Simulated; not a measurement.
Single-point calculation of TaBO (charge −1)

- system: TaBO, charge −1, multiplicity 4
- method: UKS PBE-D4/def2-SVPD

The geometry comes from this level: PBE0-D4/def2-TZVPPD.

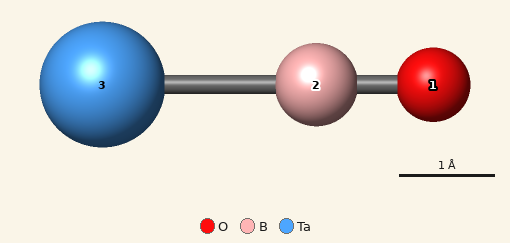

*The structure (ball-and-stick view, seen on its broad side; atoms are numbered from 1 in the order of the input). Sticks mark near contacts.*

Input:
```yaml
crystal:
  periodic: [false, false, false]
  atoms:
    - { symbol: O, position_ang: [0.0, 0.0, -1.57128449] }
    - { symbol: B, position_ang: [0.0, 0.0, -0.34038717] }
    - { symbol: Ta, position_ang: [0.0, 0.0, 1.91167166] }
magnetization:
  spin_polarized: true
  initial_magnetization: 3
total_charge: -1
basis:
  gaussian: { orbitals: def2-SVPD }
hamiltonian:
  xc: pbe
  dispersion: d4
```

Hardware: 4 threads of Intel Xeon @ 2.50GHz (Skylake/Cascade Lake), 189 GiB of memory available, shared host.

Launched with:
```bash
dft run input.yaml --threads 4 --pin off --max-ram 10240MiB --backend cpu --events-out ev --progress --plain --runs-dir out
```

What the program printed:
```
Engine: dft, x86_64-unknown-linux-gnu
Functional definition: PBE
  parameter kappa = 0.804
  parameter beta = 0.06672455060314922
  exchange = pbe_x(kappa = kappa, mu = beta*pi^2/3)
  correlation = pbe_c(beta = beta)
660 factors; their error is unknown
mean field evaluation 1: about -4267.9561 eV, gradient 1.1e1 eV
mean field evaluation 2: about -4265.2128 eV, gradient 2.5e1 eV
mean field evaluation 4: about -4268.7821 eV, gradient 2.3e0 eV
mean field evaluation 8: about -4268.8185 eV, gradient 6.4e-2 eV
mean field evaluation 16: about -4268.7819 eV, gradient 1.8e-4 eV
mean field evaluation 32: about -4267.4917 eV, gradient 5.7e-2 eV
mean field evaluation 64: about -4268.3300 eV, gradient 5.4e-1 eV
mean field evaluation 96: about -4266.0390 eV, gradient 9.1e0 eV
mean field evaluation 128: about -4266.3364 eV, gradient 1.7e0 eV
mean field evaluation 160: about -4267.8037 eV, gradient 1.7e0 eV
mean field -4268.78185137 eV, -156.8748395538 hartree, gradient 9.7e-6 eV, S^2 3.781844; 10 other end points of the search recorded, 0 dependent functions left out
reference -4268.78188392 eV, -156.8748407496 hartree; 15, 12 occupied and 63, 66 virtual orbitals, 660 factors
Total energy: -4268.86691533 eV, -156.8779655964 hartree
```

Key numbers:

| quantity | value |
| --- | --- |
| outcome | converged |
| total energy | −4268.8669 eV |
| mean-field energy | −4268.7819 eV |
| ⟨S²⟩ | 3.782 |
| SCF solution under orbital rotations | stable |
| wall time | 16 s (CPU time 53 s) |
| peak memory | 0.19 GiB |
